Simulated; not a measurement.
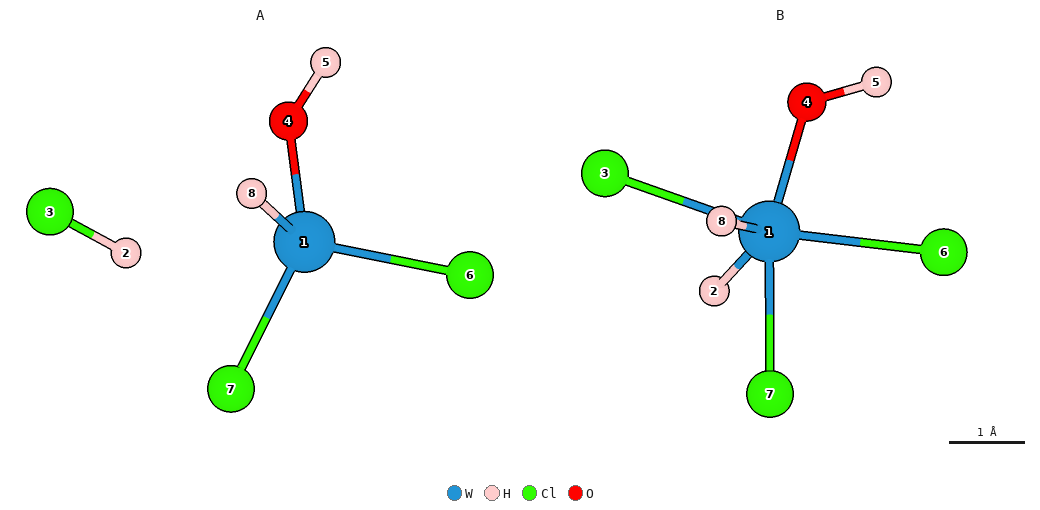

Two geometries of WH$_{3}$OCl$_{3}$, drawn at one scale. One is the start of a relaxation, the other its converged end. The picture is a ball-and-stick view, seen at a tilt.

Level of theory: RKS PBE/def2-SVP. (no spin polarisation; force threshold 0.03 eV/Å; at most 50 steps)

**Which geometry has the lower energy?**

Structure B is the relaxed one. The run was meant to prepare an end point of a later path (reaction) calculation, from a guessed geometry; whether the relaxed structure still is that end point isn't judged here. After 15 accepted moves (17 points after the start) the energy has fallen by 137.6 kJ/mol. Largest force component: 0.77 eV/Å at the start, 0.02 eV/Å at the end. The line search rejected the trial steps at points 5, 14 of the run, counted from 0. H2 moves most after the best rigid fit: 1.06 Å. Largest moves by element: H 1.06 Å, Cl 0.91 Å, W 0.79 Å, O 0.28 Å. Among the contacts that change: W1–H2 2.917 → 1.684 Å, W1–Cl3 3.588 → 2.356 Å, H2–Cl3 1.343 → 2.427 Å, W1–Cl6 2.277 → 2.369 Å. New bonds form, among them: W1–Cl3 (3.59 → 2.36 Å), W1–H2 (2.92 → 1.68 Å). Bonds break, among them: H2–Cl3 (1.34 → 2.43 Å). Among the angles between lasting bonds that change: O4–W1–Cl6 106.1° → 80.4°, Cl6–W1–Cl7 105.0° → 83.9°, O4–W1–Cl7 145.0° → 164.2°. Cost: 27 s on 4 threads of Arm Neoverse V2, with other jobs on the host, peak memory 0.18 GiB.

Limits of the set-up: the start holds two separate molecules, 2.9 Å apart at their closest, whose relative position is a soft coordinate and is computed without a dispersion correction.
